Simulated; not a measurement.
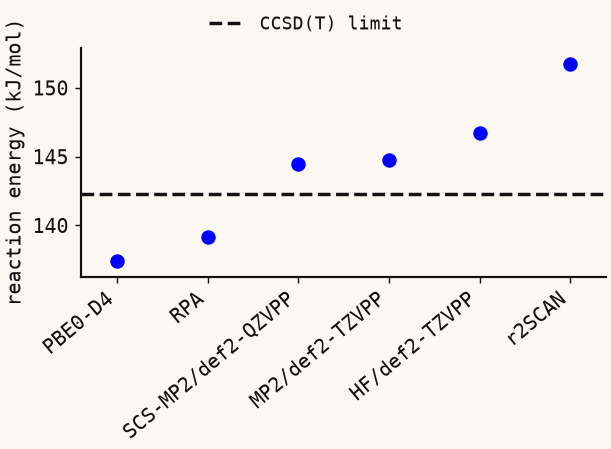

Electronic reaction energy of SiN₂H₄F₂ (N[Si](N)(F)F) + H₂ ([H][H]) → SiN₂H₅F (N[SiH](N)F) + HF (F) (SMILES in brackets) at several levels (functionals in def2-TZVPP unless a basis is named), isolated molecules at PBE0-D4 triple-zeta geometries, minima by their frequencies, no zero-point or thermal terms. The line is frozen-core CCSD(T) at the basis limit (MP2 extrapolated from triple and quadruple zeta, plus CCSD(T) less MP2 in a smaller set). RPA holds a correlation term that converges slowly with the basis, so part of the distance to the limit is basis error. No dispersion term is added to r2SCAN. The distance of SCS-MP2/def2-QZVPP and MP2/def2-TZVPP to the limit includes basis error.

Q: Which level comes closest to the line (CCSD(T) limit), and which misses most?

A: Closest SCS-MP2/def2-QZVPP (144.4 kJ/mol), against 142.3 kJ/mol; farthest r2SCAN (151.7 kJ/mol).

Q: What do zero-point energy and temperature add?

A: Zero-point change 12.0 kJ/mol; at 298.15 K and 1 bar the CCSD(T) limit plus thermal terms gives an enthalpy of reaction of 152.4 and a free energy of 143.0 kJ/mol (harmonic PBE0-D4 modes, ideal gas).
